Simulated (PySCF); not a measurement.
Cf⁷⁵⁺: atomic calculation

- system: Cf⁷⁵⁺, configuration 1s2 2s2 2p6 3s2 3p6 3d5, multiplicity 6.
- method: unrestricted PBE0, even-tempered 17s13p7d4f3g, spin-free X2C-1e, Gaussian nucleus (PySCF)

Input:
```python
from pyscf import gto, scf, dft, mp, cc
mol = gto.M(atom="Cf 0 0 0", charge=75, spin=5, symmetry="D2h",
            basis=gto.etbs([(0, 17, 25, 2.5), (1, 13, 33, 2.5), (2, 7, 33, 2.5), (3, 4, 120, 2.7), (4, 3, 180, 2.7)]),
            nucmod="G")
mf = dft.UKS(mol, xc="PBE0").sfx2c1e()
mf.irrep_nelec = {'Ag': (5, 3), 'B1g': (1, 0), 'B2g': (1, 0), 'B3g': (1, 0), 'B1u': (2, 2), 'B2u': (2, 2), 'B3u': (2, 2)}
mf.kernel()
```

The script is an equivalent of what the driver set up; the driver started from orbitals of its own, so the log can be shorter than this script's would be, and it computed the properties (radii, ⟨L²⟩, response) afterwards. It held the occupations shell by shell, which the script's counts by irreducible representation don't always enforce.

Hardware: 1 CPU thread, shared host.

The program's output (extracts):
```
damping factor = 0
level_shift factor = 0
DIIS = <class 'pyscf.scf.diis.CDIIS'>
diis_start_cycle = 1
diis_space = 10
diis_damp = 0
SCF conv_tol = 1e-09
SCF conv_tol_grad = None
number electrons alpha = 14  beta = 9
XC functionals = PBE0
    C. Adamo and V. Barone.,  J. Chem. Phys. 110, 6158 (1999)
    M. Ernzerhof and G. E. Scuseria.,  J. Chem. Phys. 110, 5029 (1999)
cycle= 1 E= -26623.2741556591  delta_E= -0.0186  |g|= 0.0352  |ddm|= 0.0141
cycle= 2 E= -26623.2741560312  delta_E= -3.72e-07  |g|= 0.000444  |ddm|= 0.000119
cycle= 3 E= -26623.2741560313  delta_E= -1.02e-10  |g|= 1.05e-05  |ddm|= 1.77e-06
converged SCF energy = -26623.2741560313  <S^2> = 8.7500316  2S+1 = 6.0000105
```

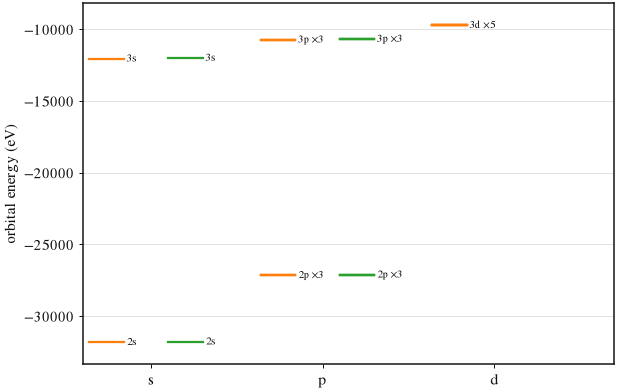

**Figure 1.** Orbital energies of the mean field, from the top down to −31.83 keV, by angular momentum, α spin at the left of each column and β at the right; ×n counts the orbitals under one label. The highest filled orbital is 3d α at −9739 eV, the lowest empty one d β at −9637 eV.

Summary:

- outcome: converged
- total energy: −26623.2742 hartree
- ⟨S²⟩: 8.750
- SCF iterations: 3
- CPU time: 4.7 s (integrals apart)
